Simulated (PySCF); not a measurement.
**Run report: Al²⁺, atomic calculation**

System: Al²⁺, configuration 1s2 2s2 2p6 3p1, multiplicity 2.
Method: unrestricted HF, def2-QZVPPD, non-relativistic, point nucleus (PySCF).

Input file:
```python
from pyscf import gto, scf, dft, mp, cc
import basis_set_exchange as bse
mol = gto.M(atom="Al 0 0 0", charge=2, spin=1, symmetry="D2h",
            basis=gto.basis.parse(bse.get_basis("def2-QZVPPD", elements=["Al"], fmt="nwchem")))
mf = scf.UHF(mol)
mf.irrep_nelec = {'Ag': (2, 2), 'B1u': (1, 1), 'B2u': (2, 1), 'B3u': (1, 1)}
mf.kernel()
```

The script is an equivalent of what the driver set up; the driver started from orbitals of its own, so the log can be shorter than this script's would be, and it computed the properties (radii, ⟨L²⟩, response) afterwards. It held the occupations shell by shell, which the script's counts by irreducible representation don't always enforce.

Hardware: 1 CPU thread, shared host.

The program's output (extracts):
```
damping factor = 0
level_shift factor = 0
DIIS = <class 'pyscf.scf.diis.CDIIS'>
diis_start_cycle = 1
diis_space = 10
diis_damp = 0
SCF conv_tol = 1e-09
SCF conv_tol_grad = None
number electrons alpha = 6  beta = 5
cycle= 1 E= -240.791058308468  delta_E= -4.93e-05  |g|= 0.00188  |ddm|= 0.00348
cycle= 2 E= -240.791058882967  delta_E= -5.74e-07  |g|= 0.000225  |ddm|= 0.000386
cycle= 3 E= -240.791058893697  delta_E= -1.07e-08  |g|= 1.61e-05  |ddm|= 9.36e-05
cycle= 4 E= -240.791058893901  delta_E= -2.04e-10  |g|= 2.41e-06  |ddm|= 2.73e-05
converged SCF energy = -240.791058893901  <S^2> = 0.75002936  2S+1 = 2.0000294
```

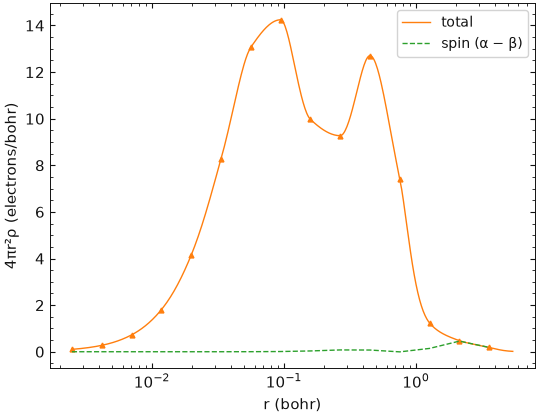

**Figure 1.** Spherically averaged radial density 4πr²ρ of the mean field and its spin part; markers are the stored points, which are sparse, and the line is a monotone interpolation between them. The largest stored value is 14.2 electrons/bohr at r = 0.095 bohr. Root-mean-square radii of the shells: 1s 0.140, 2p 0.670, 2s 0.678, 3p 2.78 bohr.

Summary:

- outcome: converged
- total energy: −240.791059 hartree
- kinetic energy: 240.784825 hartree
- −E/T (1 by the virial theorem at the basis-set limit): 1.0000
- ⟨S²⟩: 0.750
- ⟨L²⟩: 2.00
- SCF iterations: 4
- CPU time: 16 s (integrals apart)

Notes:

This is not the ground configuration of the species. Limits: unstable response matrix: no polarizability.
